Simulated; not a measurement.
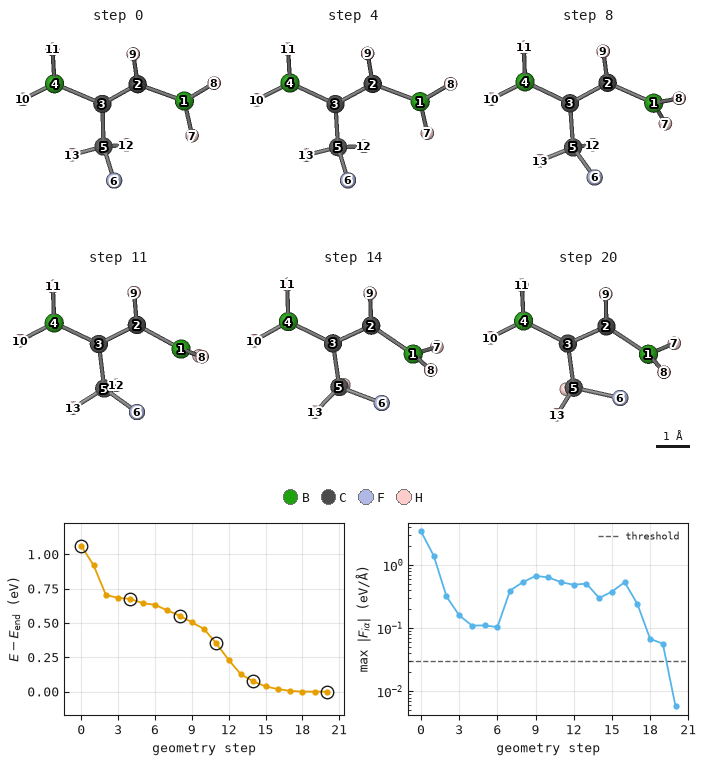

Frames of a relaxation of C3H7B2F (coarse preliminary run), marked on the history of the run. A ball-and-stick model, seen at a tilt.

The start comes from a force field.

These are results of RKS PBE-D4/def2-SVP, not measurements. (force threshold 0.03 eV/Å; at most 200 steps)

Question: Describe the path.

Answer: Over 20 geometry steps the energy falls by 1.061 eV. The largest force component goes from 3.4 to 0.0058 eV/Å. The largest move after the best rigid fit is that of H8, 1.65 Å. Largest moves by element: H 1.65 Å, F 1.48 Å, B 0.39 Å, C 0.16 Å. Among the contacts that change: B1–F6 3.262 → 1.783 Å, B4–H10 1.134 → 1.220 Å, C3–B4 1.607 → 1.532 Å, C5–F6 1.401 → 1.468 Å. Bond angles that change, for instance: C2–C3–C5 123.6° → 112.5°, B4–C3–C5 114.5° → 123.1°, B1–C2–C3 123.9° → 117.4°. Among other motions, groups turn about C3–C5 by about 70°. The run took 29 s on 4 threads of Arm Neoverse V1 (shared host). From step 0 to 4: H7 moves most (0.17 Å), energy −0.385 eV. From step 4 to 8: H8 moves most (0.64 Å), energy −0.122 eV. From step 8 to 11: H8 moves most (0.54 Å), energy −0.203 eV. From step 11 to 14: F and H atoms move most (0.45 Å), energy −0.276 eV. From step 14 to 20: H12 moves most (0.40 Å), energy −0.075 eV.
